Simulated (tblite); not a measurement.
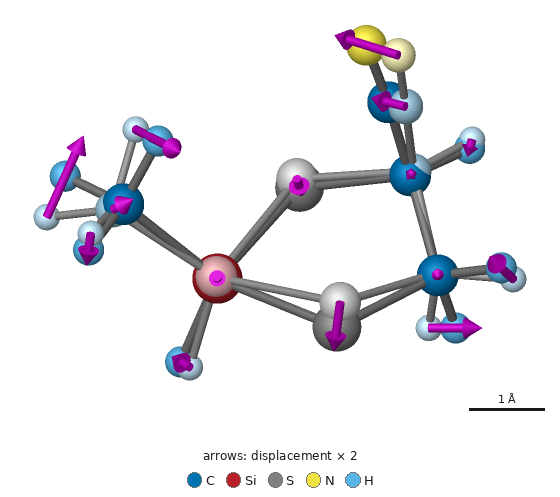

A relaxation of C4H7NS2Si. The starting structure is drawn faded, the final one solid; purple arrows show the displacements, 2 times their true length. The two geometries are superimposed by the best rigid fit.

The picture is a ball-and-stick view, seen at a tilt.

Method: GFN2-xTB geometry optimisation, gas phase (tblite). 

> What did the optimiser do to the structure, and how much energy did it gain?

After 85 geometry steps the energy has fallen by 8.40 kcal/mol. The largest move after the best rigid fit is that of an H atom, 0.65 Å. Largest moves by element: H 0.65 Å, N 0.55 Å, S 0.37 Å, C 0.30 Å, Si 0.12 Å. Near-neighbour distances that change, for instance: C–Si 1.829 → 1.888 Å, C–H 1.118 → 1.086 Å, C–C 1.469 → 1.439 Å, C–S 1.822 → 1.844 Å. Bond angles that change, for instance: S–C–H 113.0° → 106.3°, C–C–C 105.8° → 112.3°, S–C–C 106.5° → 111.9°. Groups turn about C–Si by about 20°.

The GFN2-xTB geometry optimisation behind this (15 atoms in its input) took 2.4 s (wall time) on one thread of Intel Xeon at 2.5 GHz, with a peak memory of 0.18 GiB. The host was shared with other jobs, which can slow a run.
